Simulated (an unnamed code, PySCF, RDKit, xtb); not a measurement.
# C2HOS: a search for the lowest isomer, part 2 of 2

Given the formula C2HOS (odd number of electrons) and nothing else, which arrangement of the atoms is the most stable in the gas at 1000 K, and what are its properties?

xtb, the unnamed code and PySCF; isolated molecules.

## (11) c251a at CCSD(T)/def2-SVP

input.yaml

```yaml
crystal:
  periodic: [false, false, false]
  atoms:
    - {symbol: C, position_ang: [-1.550172, 1.092852, -2.191636]}
    - {symbol: C, position_ang: [-1.267996, 1.094107, -0.941823]}
    - {symbol: O, position_ang: [-1.903646, 1.083369, -3.313056]}
    - {symbol: S, position_ang: [-0.188379, 1.162074, 0.294287]}
    - {symbol: H, position_ang: [-1.035460, 1.072489, 1.358504]}
basis:
  gaussian:
    orbitals: def2-SVP
correlation:
  method: ccsd_t
  frozen_orbitals: {H: 0, C: 1, O: 1, S: 5}
magnetization:
  spin_polarized: true
  initial_magnetization: 1
scf:
  omitted_lower_state_checks: [cluster_reference]
```

The run is started by

```bash
dft run input.yaml --threads 1 --pin off --max-ram 2610MiB --events-out events.jsonl --progress --plain --runs-dir runs
```

Standard output, shortened:

```text
Warning: RAYON_NUM_THREADS=1 ignored (pool sized by the plan → 1); use --threads N
Functional definition: HF
  name "HF"
[...]
630 factors; integrals over basis functions are off by at most 1.1e-3 eV
[...]
mean field -14922.15414846 eV, -548.3790503565 hartree, gradient 2.7e-6 eV, S^2 0.794039; 4 other end points of the search recorded, 0 dependent functions left out
8 core orbitals not correlated: weight in the atoms' cores, before any rotation towards them, 1.000 or more for the frozen orbitals, at most 0.000 for the correlated occupied ones
reference -14922.15414846 eV, -548.3790503565 hartree; 11, 10 occupied and 46, 47 virtual orbitals, 630 factors
second order -14.68674019 eV of doubles, -0.00000000 eV of singles
cycle   1  -14.72657264 eV  change   -4.0e-2 eV  update   1.2e-1
[...]
cycle  12  -15.38793122 eV  change   -1.2e-5 eV  update   1.2e-5
perturbative correction -0.63364135 eV, -0.0232858902 hartree
Total energy: -14938.17572103 eV, -548.9678322886 hartree
Checks for a lower state left out: cluster_reference
```

Run time: 6 s. Hardware: 1 thread of Arm Neoverse V2, shared host.

## (12) Putting it together

Energies in kcal/mol from c745; G adds the thermal terms to the CCSD(T)/def2-SVP + MP2/def2-TZVPP - MP2/def2-SVP energy. The columns left of the relaxed level are at the tight-binding geometries.

```tsv
label	SMILES	spin	GFN2-xTB	HF/STO-3G	r2SCAN-D4/def2-SVP	PBE0-D3(BJ)/def2-SVP	HF/def2-SVP	MP2/def2-SVP	CCSD(T)/def2-SVP + MP2/def2-TZVPP - MP2/def2-SVP	G	share at equilibrium	T1
c745	O=C=C[S]	doublet	0.0	0.0	0.0	0.0	0.0	0.0	0.0	0.0	100.0 %	0.023
c251a	O=C=[C]S	doublet	14.4	18.0	17.6	19.3	25.0	23.5	19.7	16.7	< 0.1 %	0.024
c212a	O=C[C]=S	doublet	21.3	9.2	19.7	20.9	21.1	33.3	18.4	16.9	< 0.1 %	0.045
```

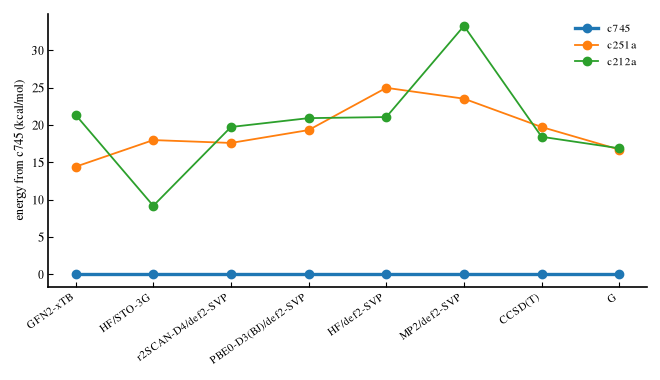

The finalists at each level, measured from c745.

Lowest found: c745, `O=C=C[S]`, a doublet of point group Cs. Bond lengths: C1–C2 1.346 Å, C1–O3 1.152 Å, C2–S4 1.700 Å, C2–H5 1.097 Å. Angles: C1–C2–S4 114.4°, C2–C1–O3 177.2°, C1–C2–H5 119.5°, S4–C2–H5 126.1°.

```xyz
5

C     1.1467   -0.6213    0.1942
C     0.1760    0.2843    0.4136
O     1.9675   -1.3930   -0.0482
S    -0.5972    0.8419   -0.9940
H    -0.0494    0.5957    1.4410
```

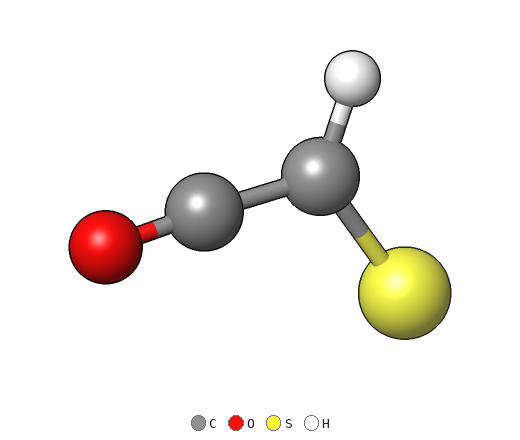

The lowest structure found, seen from a chosen angle (carbon grey, oxygen red, sulfur yellow, hydrogen white).

## (13) Density, orbitals and dipole (PBE0/def2-TZVPD)

input.yaml

```yaml
basis:
  gaussian: {orbitals: def2-TZVPD}
crystal:
  periodic: [false, false, false]
  atoms:
    - {symbol: C, position_ang: [1.146661, -0.621343, 0.194163]}
    - {symbol: C, position_ang: [0.176009, 0.284290, 0.413647]}
    - {symbol: O, position_ang: [1.967455, -1.393035, -0.048219]}
    - {symbol: S, position_ang: [-0.597152, 0.841908, -0.993954]}
    - {symbol: H, position_ang: [-0.049422, 0.595661, 1.441024]}
magnetization: {spin_polarized: true, initial_magnetization: 1}
hamiltonian: {xc: pbe0}
output: {forces: true, orbitals: {seedname: orbitals}}
```

The run is started by

```bash
dft run input.yaml --threads 1 --pin off --max-ram 2610MiB --events-out events.jsonl --progress --plain --runs-dir runs
```

Standard output, shortened:

```text
Warning: RAYON_NUM_THREADS=1 ignored (pool sized by the plan → 1); use --threads N
[... 2 set-up lines as earlier in the session ...]
[...]
898 factors; their error is unknown
[...]
mean field -14964.53688159 eV, -549.9365870710 hartree, gradient 5.1e-5 eV, S^2 0.757632; 1 other end points of the search recorded, 0 dependent functions left out
[...]
reference -14964.53692549 eV, -549.9365886845 hartree; 19, 18 occupied and 150, 151 virtual orbitals, 898 factors
Total energy: -14964.53692549 eV, -549.9365886845 hartree
Atom 0 at     1.146661    -0.621343     0.194163 Å, force     0.068936    -0.073540    -0.104700 eV/Å
Atom 1 at     0.176009     0.284290     0.413647 Å, force     0.077051    -0.062544     0.072896 eV/Å
Atom 2 at     1.967455    -1.393035    -0.048219 Å, force    -0.404823     0.382363     0.136535 eV/Å
Atom 3 at    -0.597152     0.841908    -0.993954 Å, force     0.169494    -0.127436     0.258388 eV/Å
Atom 4 at    -0.049422     0.595661     1.441024 Å, force     0.089342    -0.118843    -0.363118 eV/Å
Dipole moment:     0.104029    -0.054545     0.387324 e Å
```

It took 9.6 s on 1 thread of Arm Neoverse V2, shared host.

## (14) Frequencies after a tight-binding relaxation (GFN2-xTB)

start.xyz

```xyz
5
c745
C      1.146661    -0.621343     0.194163
C      0.176009     0.284290     0.413647
O      1.967455    -1.393035    -0.048219
S     -0.597152     0.841908    -0.993954
H     -0.049422     0.595661     1.441024
```

The run is started by

```bash
xtb start.xyz --gfn 2 --ohess tight --uhf 1
```

Standard output, shortened:

```text
* xtb version 6.7.1
[...]
          :  # basis functions                  23          :
[...]
          :  # electrons                        21          :
[...]
          :  Hamiltonian                  GFN2-xTB          :
[...]
          :  net charge                          0          :
          :  unpaired electrons                  1          :
[...]
   *** convergence criteria satisfied after 12 iterations ***
[...]
   *** GEOMETRY OPTIMIZATION CONVERGED AFTER 13 ITERATIONS ***
[...]
   *** convergence criteria satisfied after 3 iterations ***
[...]
         ::                     SUMMARY                     ::
         :::::::::::::::::::::::::::::::::::::::::::::::::::::
         :: total energy             -12.026663333480 Eh    ::
         :: gradient norm              0.000252640165 Eh/a0 ::
         :: HOMO-LUMO gap              2.297618754982 eV    ::
         ::.................................................::
         :: SCC energy               -12.170086793190 Eh    ::
         :: -> isotropic ES            0.015497122415 Eh    ::
         :: -> anisotropic ES          0.000613926221 Eh    ::
         :: -> anisotropic XC          0.006491831561 Eh    ::
         :: -> dispersion             -0.002605889138 Eh    ::
         :: repulsion energy           0.143423459710 Eh    ::
         :: add. restraining           0.000000000000 Eh    ::
         :: total charge              -0.000000000000 e     ::
         :::::::::::::::::::::::::::::::::::::::::::::::::::::
[...]
        11        1.0010           -0.3745530             -10.1921 (HOMO)
        12                         -0.2901170              -7.8945 (LUMO)
[...]
     #   Z          covCN         q      C6AA      α(0)
     1   6          2.225     0.264    24.397     7.998
     2   6          2.882    -0.031    28.781     8.795
     3   8          0.856    -0.170    17.582     5.622
     4  16          1.363    -0.156   146.561    20.432
     5   1          0.926     0.094     1.842     2.122
[...]
          | TOTAL ENERGY              -12.026663333481 Eh   |
          | TOTAL ENTHALPY            -11.998402565009 Eh   |
          | TOTAL FREE ENERGY         -12.030840753684 Eh   |
          | GRADIENT NORM               0.000252548504 Eh/α |
[...]
```

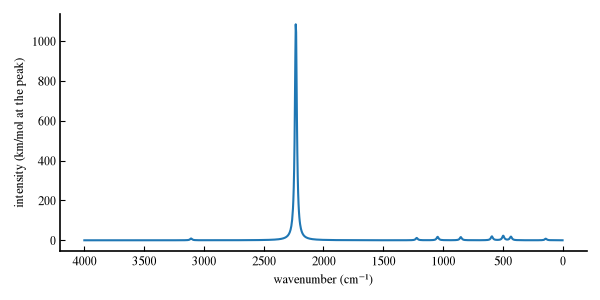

Harmonic infrared spectrum, unscaled, lines broadened by 10 cm⁻¹.

## (15) Electronic excitations (TD-PBE0/def2-SVPD)

run.py

```python
from pyscf import gto, dft, tdscf

molecule = gto.Mole()
molecule.atom = [
    ('C', (1.146661, -0.621343, 0.194163)),
    ('C', (0.176009, 0.284290, 0.413647)),
    ('O', (1.967455, -1.393035, -0.048219)),
    ('S', (-0.597152, 0.841908, -0.993954)),
    ('H', (-0.049422, 0.595661, 1.441024)),
]
molecule.basis = 'def2-svpd'
molecule.verbose = 3
molecule.spin = 1
molecule.max_memory = 1860
molecule.build()

mf = dft.UKS(molecule, xc='pbe0')
mf = mf.density_fit(auxbasis='def2-universal-jkfit')
mf.grids.level = 2
mf.max_cycle = 100
mf.kernel()
if not mf.converged:
    mf = mf.newton().run(mf.mo_coeff, mf.mo_occ)

etot = mf.e_tot
print('E = %.10f Eh' % etot)

td = mf.TDA()
td.nstates = 5
td.kernel()
td.analyze()
roots = td.e * 27.211386
osc = td.oscillator_strength()
print('state   eV      nm      f')
for i, (w, f) in enumerate(zip(roots, osc), 1):
    print('%3d %9.4f %8.1f %9.5f' % (i, w, 1239.842 / w, f))
```

The run is started by

```bash
OMP_NUM_THREADS=1 python run.py
```

Standard output:

```text
WARN: HOMO -0.21143764706652 >= LUMO -0.211437647066519

converged SCF energy = -549.636270768556  <S^2> = 0.75652375  2S+1 = 2.0065131
E = -549.6362707686 Eh
Excitation energies (eV)
[1.23177423 2.75744948 3.55068849 3.64152442 4.35684392]

** Excitation energies and oscillator strengths **
state   eV      nm      f
  1    1.2318   1006.5   0.00000
  2    2.7574    449.6   0.00021
  3    3.5507    349.2   0.00009
  4    3.6415    340.5   0.01142
  5    4.3568    284.6   0.06799
```

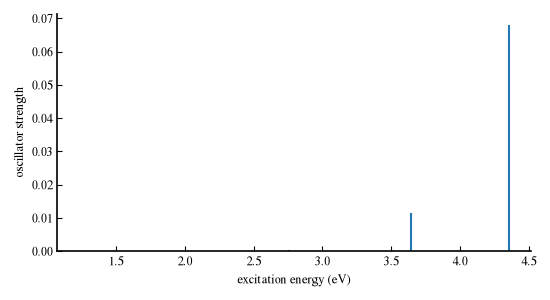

Vertical excitations as sticks.

The roots found:

```tsv
excited state	energy (eV)	strength
1	1.232	0.0000
2	2.757	0.0002
3	3.551	0.0001
4	3.642	0.0114
5	4.357	0.0680
```

## (16) The cation at the same geometry (PBE0/def2-TZVPD)

input.yaml

```yaml
basis:
  gaussian:
    orbitals: def2-TZVPD
crystal:
  periodic: [false, false, false]
  atoms:
    - symbol: C
      position_ang: [1.146661, -0.621343, 0.194163]
    - symbol: C
      position_ang: [0.176009, 0.284290, 0.413647]
    - symbol: O
      position_ang: [1.967455, -1.393035, -0.048219]
    - symbol: S
      position_ang: [-0.597152, 0.841908, -0.993954]
    - symbol: H
      position_ang: [-0.049422, 0.595661, 1.441024]
total_charge: 1
hamiltonian:
  xc: {name: PBE0}
```

The run is started by

```bash
dft run input.yaml --threads 1 --pin off --max-ram 2610MiB --events-out events.jsonl --progress --plain --runs-dir runs
```

Standard output:

```text
Warning: RAYON_NUM_THREADS=1 ignored (pool sized by the plan → 1); use --threads N
[... 2 set-up lines as earlier in the session ...]
  parameter a = 0.25
  parameter kappa = 0.804
  parameter beta = 0.06672455060314922
  exchange = (1 - a)*pbe_x(kappa = kappa, mu = beta*pi^2/3) + a*exact_x
  correlation = pbe_c(beta = beta)
898 factors; their error is unknown
mean field evaluation 1: about -14940.4785 eV, gradient 8.1e1 eV
mean field evaluation 2: about -14890.6660 eV, gradient 1.5e2 eV
mean field evaluation 4: about -14953.0535 eV, gradient 3.4e1 eV
mean field evaluation 8: about -14955.4972 eV, gradient 1.1e-1 eV
mean field evaluation 16: about -14955.5342 eV, gradient 2.4e-4 eV
mean field -14955.53417518 eV, -549.6057437126 hartree, gradient 7.2e-5 eV, S^2 0.000000; 0 other end points of the search recorded, 0 dependent functions left out
reference -14955.53420444 eV, -549.6057447879 hartree; 18, 18 occupied and 151, 151 virtual orbitals, 898 factors
Total energy: -14955.53420444 eV, -549.6057447879 hartree
```

Run time: 3.9 s. Hardware: 1 thread of Arm Neoverse V2, shared host.

Difference from the parent: 9.00 eV. Only this spin of the product was run; a higher spin can lie lower.

## (17) The anion at the same geometry (PBE0/def2-TZVPD)

input.yaml

```yaml
basis:
  gaussian:
    orbitals: def2-TZVPD
crystal:
  periodic: [false, false, false]
  atoms:
    - {symbol: C, position_ang: [1.146661, -0.621343, 0.194163]}
    - {symbol: C, position_ang: [0.176009, 0.284290, 0.413647]}
    - {symbol: O, position_ang: [1.967455, -1.393035, -0.048219]}
    - {symbol: S, position_ang: [-0.597152, 0.841908, -0.993954]}
    - {symbol: H, position_ang: [-0.049422, 0.595661, 1.441024]}
total_charge: -1
hamiltonian:
  xc: pbe0
scf:
  lower_state_search: "off"
```

The run is started by

```bash
dft run input.yaml --threads 1 --pin off --max-ram 2610MiB --events-out events.jsonl --progress --plain --runs-dir runs
```

Standard output, shortened:

```text
Warning: RAYON_NUM_THREADS=1 ignored (pool sized by the plan → 1); use --threads N
[... 2 set-up lines as earlier in the session ...]
[...]
898 factors; their error is unknown
[...]
mean field -14966.04402134 eV, -549.9919734353 hartree, gradient 1.0e-6 eV, S^2 0.000000; 0 other end points of the search recorded, 0 dependent functions left out
reference -14966.04406047 eV, -549.9919748731 hartree; 19, 19 occupied and 150, 150 virtual orbitals, 898 factors
Total energy: -14966.04406047 eV, -549.9919748731 hartree
Checks for a lower state left out: stability, starts, cluster_reference, orbital_swaps, neighbouring_geometries, increment
```

It took 2.4 s on 1 thread of Arm Neoverse V2, shared host.

Parent less the species with the added electron: 1.51 eV.

## (18) The quartet at the same geometry (PBE0/def2-TZVPD)

Edit input.yaml of step 17 so:

```diff
@@ -1,4 +1 @@
-basis:
-  gaussian:
-    orbitals: def2-TZVPD
 crystal:
@@ -11,6 +8,9 @@
     - {symbol: H, position_ang: [-0.049422, 0.595661, 1.441024]}
-total_charge: -1
+basis:
+  gaussian:
+    orbitals: def2-TZVPD
 hamiltonian:
-  xc: pbe0
-scf:
-  lower_state_search: "off"
+  xc: {name: PBE0}
+magnetization:
+  spin_polarized: true
+  initial_magnetization: 3
```

The run is started by

```bash
dft run input.yaml --threads 1 --pin off --max-ram 2610MiB --events-out events.jsonl --progress --plain --runs-dir runs
```

Standard output, shortened:

```text
Warning: RAYON_NUM_THREADS=1 ignored (pool sized by the plan → 1); use --threads N
[... 7 set-up lines as earlier in the session ...]
898 factors; their error is unknown
mean field evaluation 1: about -14953.0214 eV, gradient 4.1e1 eV
mean field evaluation 2: about -14893.0645 eV, gradient 1.0e2 eV
mean field evaluation 4: about -14960.5396 eV, gradient 1.1e1 eV
mean field evaluation 8: about -14961.1480 eV, gradient 2.6e-1 eV
mean field evaluation 16: about -14961.1907 eV, gradient 3.4e-4 eV
mean field -14961.19067325 eV, -549.8136161828 hartree, gradient 3.9e-5 eV, S^2 3.761276; 1 other end points of the search recorded, 0 dependent functions left out
reference -14961.19071902 eV, -549.8136178647 hartree; 20, 17 occupied and 149, 152 virtual orbitals, 898 factors
Total energy: -14961.19071902 eV, -549.8136178647 hartree
```

Run time: 7.2 s. Hardware: 1 thread of Arm Neoverse V2, shared host.

It lies 3.35 eV above the doublet.

## (19) Stability of the SCF solution (PBE0/def2-SVP)

input.xyz

```xyz
5
C2HOS
C      1.146661    -0.621343     0.194163
C      0.176009     0.284290     0.413647
O      1.967455    -1.393035    -0.048219
S     -0.597152     0.841908    -0.993954
H     -0.049422     0.595661     1.441024
```

job.py

```python
from pyscf import gto, dft

mol = gto.M(
    atom='input.xyz',
    basis='def2-svp',
    spin=1,
    max_memory=1860,
    verbose=3,
    charge=0,
)

mf = dft.UKS(mol)
mf.xc = 'pbe0'
mf = mf.density_fit(auxbasis='def2-universal-jkfit')
mf.max_cycle = 100
mf.grids.level = 3
mf.kernel()
if not mf.converged:
    mf = mf.newton().run(mf.mo_coeff, mf.mo_occ)

e_tot = mf.e_tot
print('E = %.10f Eh' % e_tot)
mo_i, mo_e, stable_i, stable_e = mf.stability(internal=True, external=True, return_status=True)
print('stable: internal', stable_i, 'external', stable_e)
```

The run is started by

```bash
OMP_NUM_THREADS=1 python job.py
```

Standard output:

```text
WARN: HOMO -0.209911739626832 >= LUMO -0.209911739626832

converged SCF energy = -549.623191568804  <S^2> = 0.75575281  2S+1 = 2.0057446
E = -549.6231915688 Eh
<class 'pyscf.df.df_jk.DFUKS'> wavefunction is stable in the internal stability analysis
<class 'pyscf.df.df_jk.DFUKS'> wavefunction is stable in the real -> complex stability analysis
<class 'pyscf.df.df_jk.DFUKS'> wavefunction has an UHF/UKS -> GHF/GKS instability
stable: internal True external False
```

The stability test raises a flag; for an open shell a flag towards a general spinor solution can be the free rotation of the spin.

## (20) Summary of results

What follows sums up all 2 parts.

| quantity | value |
| --- | --- |
| lowest structure found | O=C=C[S], doublet, Cs |
| next finalist | O=C=[C]S, doublet, 16.7 kcal/mol higher in G |
| share at equilibrium, among the finalists | 100.0 % |
| funnel | 48 starts, 26 minima at GFN2-xTB, 6 screening runs, 4 relaxed, 3 ranked |
| harmonic wavenumbers, lowest and highest (PBE0-D3(BJ)/def2-SVP) | 163 and 3175 cm⁻¹ |
| rotational constants, same geometry | 1.038, 0.1119, 0.101 cm⁻¹ |
| dipole moment (PBE0/def2-TZVPD) | 1.94 D |
| HOMO energy (highest over α and β) (PBE0/def2-TZVPD) | -6.68 eV |
| LUMO energy (lowest over α and β) (PBE0/def2-TZVPD) | -3.55 eV |
| lowest excitation (TD-PBE0/def2-SVPD) | 1.23 eV (f = 0.000) |
| strongest of the states computed, same level | 4.36 eV (f = 0.068) |
| vertical ionisation energy (to the singlet cation) | 9.00 eV |
| vertical electron affinity | 1.51 eV |
| vertical quartet less doublet | +3.35 eV |

**Reading.** The lowest structure found is `O=C=C[S]`. The margin of 16.7 kcal/mol over the next finalist is beyond the usual error of the last level; it says nothing of structures that weren't ranked. GFN2-xTB, HF/STO-3G, r2SCAN-D4/def2-SVP, PBE0-D3(BJ)/def2-SVP, HF/def2-SVP and MP2/def2-SVP already put its bonding pattern lowest among the structures in one piece. A large T1 diagnostic among the finalists warns that one reference determinant may not suffice. It concerns: the finalist O=C[C]=S (doublet). The stability test raises a flag; for an open shell a flag towards a general spinor solution can be the free rotation of the spin. The search is not exhaustive (a finite list of starts, one conformer a finalist), so a lower isomer can't be ruled out.
